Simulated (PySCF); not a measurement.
## Run report: C7H3F2O (charge +1), excited-state calculation

- system: C7H3F2O, charge +1, SMILES [O+]#Cc1cc(F)ccc1F
- method: TDDFT X3LYP/def2-SVPD, vertical, gas phase, core orbitals frozen in the response (PySCF 2.14.0)

Some settings of this run were made unusual or wrong on purpose. The geometry comes from this level: GFN2-xTB.

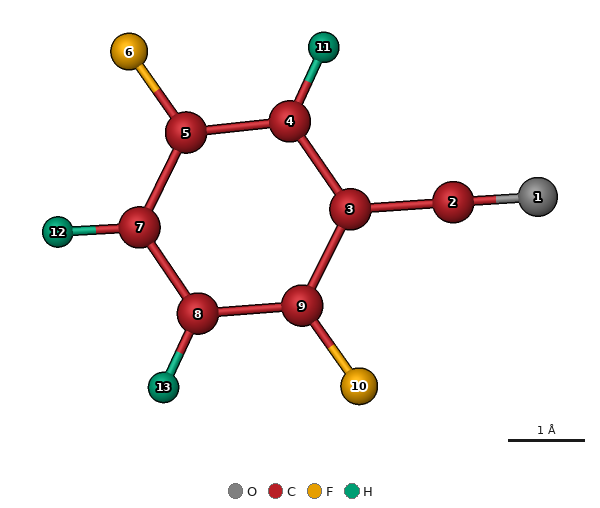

Figure 1. The structure (ball-and-stick view, seen on its broad side; atoms are numbered from 1 in the order of the input). Bond lengths as drawn: C–C 1.36 to 1.43 Å, C–F 1.31 to 1.32 Å, C–H 1.08 Å and C–O 1.12 Å.

### Outcome

```csv
quantity,value
outcome,converged
total energy,−542.576992 hartree
HOMO,−12.58 eV
LUMO,−8.49 eV
mean polarisability,80.54 a.u.
lowest singlet excitation,3.57 eV
hardware,"1 CPU thread, shared host"
wall time,39 s
peak memory,0.82 GiB
```

### Diagnosis

Some settings of this run were drawn to be unusual or wrong. It converged; results that depend on the unusual settings are not reference values.

### The input
```
{"job": {"kind": "uv", "xc": "X3LYP", "basis": "def2-SVPD", "nstates": 6, "ntriplets": 2, "tda": false, "scf": {"aux": "cc-pvdz-ri", "max_cycle": 62}}, "charge": 1, "multiplicity": 1}
O      3.503813    -0.662615     0.155344
C      2.405330    -0.443910     0.106497
C      1.069346    -0.186538     0.047047
C      0.591997     1.150581    -0.018297
C     -0.769256     1.358642    -0.077788
F     -1.223262     2.593738    -0.139096
C     -1.683576     0.296308    -0.076135
C     -1.229095    -1.009893    -0.013444
C      0.128627    -1.261221     0.047695
F      0.584898    -2.492540     0.108009
H      1.274969     1.987059    -0.021544
H     -2.741442     0.514678    -0.123829
H     -1.916736    -1.843802    -0.012188
```

The first line tells a small driver script what to run in PySCF; the rest is the geometry in Å.

Run as:
```bash
OMP_NUM_THREADS=1 python <driver script> task.json out
```

### Log
```
final grid: 128992 points
cycle   1  E = -542.4036968329  dE =  2.372e+00  |g| = 9.050e-01  |ddm| = 1.041e+01
cycle   2  E = -541.7281636773  dE =  6.755e-01  |g| = 2.101e+00  |ddm| = 3.911e+00
cycle   3  E = -542.5586444437  dE = -8.305e-01  |g| = 2.935e-01  |ddm| = 2.627e+00
cycle   4  E = -542.5752335536  dE = -1.659e-02  |g| = 9.521e-02  |ddm| = 5.437e-01
cycle   5  E = -542.5768674871  dE = -1.634e-03  |g| = 2.265e-02  |ddm| = 1.400e-01
cycle   6  E = -542.5769667249  dE = -9.924e-05  |g| = 9.753e-03  |ddm| = 6.564e-02
cycle   7  E = -542.5769905315  dE = -2.381e-05  |g| = 2.413e-03  |ddm| = 2.475e-02
cycle   8  E = -542.5769918535  dE = -1.322e-06  |g| = 7.519e-04  |ddm| = 6.643e-03
cycle   9  E = -542.5769919947  dE = -1.412e-07  |g| = 2.923e-04  |ddm| = 2.221e-03
cycle  10  E = -542.5769920154  dE = -2.071e-08  |g| = 7.927e-05  |ddm| = 7.644e-04
cycle  11  E = -542.5769920168  dE = -1.435e-09  |g| = 4.027e-05  |ddm| = 2.785e-04
cycle  12  E = -542.5769920173  dE = -4.180e-10  |g| = 1.627e-05  |ddm| = 1.349e-04
converged SCF energy = -542.5769920173

Static polarisability (au): isotropic 80.542, principal 41.629 82.657 117.339

Singlet excitations
state   eV       nm        f      main configurations
  1   3.5689    347.4   0.05969   H->L 0.96
  2   3.8143    325.1   0.00000   H->L+1 0.99
  3   4.8305    256.7   0.00001   H-1->L+1 0.96
  4   5.0325    246.4   0.20027   H-1->L 0.86, H->L+2 0.10
  5   5.8430    212.2   0.00045   H-2->L 0.97
  6   6.2196    199.3   0.23338   H->L+2 0.61, H-3->L 0.12, H->L+3 0.10

Triplet excitations (Tamm-Dancoff, eV): 2.4222 3.4500
```

Hardware: one thread of Intel Xeon Platinum 8488C. The machine was shared with other jobs.
